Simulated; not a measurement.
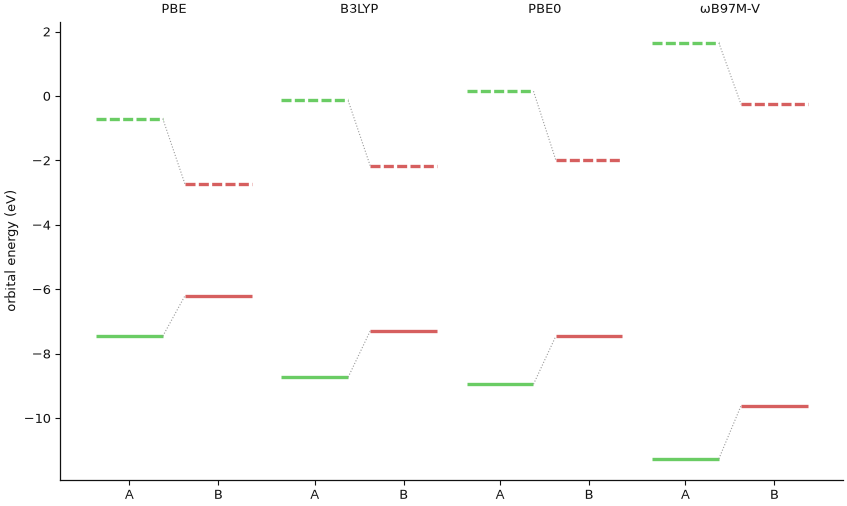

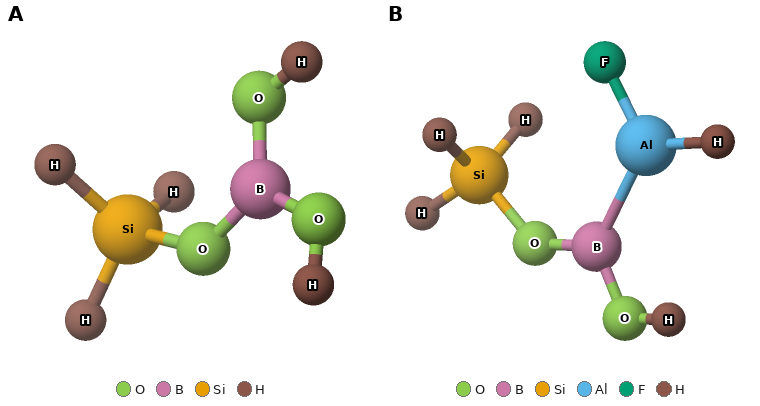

One change: A, BSiH₅O₃ (SMILES OB(O)O[SiH3]), becomes B, AlBSiH₅O₂F (SMILES O[B](O[SiH3])[AlH][F]). OH on B is replaced by AlHF (bound through Al). HOMO (solid) and LUMO (dashed) computed in def2-TZVPP at PBE0-D4/def2-TZVP geometries, both minima by their frequencies, gas phase. Empty levels above zero depend strongly on the basis.

What does the change do to HOMO and LUMO?

PBE: the HOMO rises by 1.26 eV, the LUMO falls by 2.04 eV, and the separation goes from 6.75 to 3.46 eV. B3LYP: the HOMO rises by 1.45 eV, the LUMO falls by 2.04 eV, and the separation goes from 8.59 to 5.10 eV. PBE0: the HOMO rises by 1.49 eV, the LUMO falls by 2.13 eV, and the separation goes from 9.09 to 5.48 eV. ωB97M-V: the HOMO rises by 1.65 eV, the LUMO falls by 1.91 eV, and the separation goes from 12.91 to 9.35 eV.

Do the functionals agree on the effect?

They agree on the direction for both levels; the HOMO shift lies between 1.26 and 1.65 eV and the LUMO shift between −2.13 and −1.91 eV, while the separations themselves differ by up to 6.2 eV between functionals.

Note: one conformer of each flexible molecule.
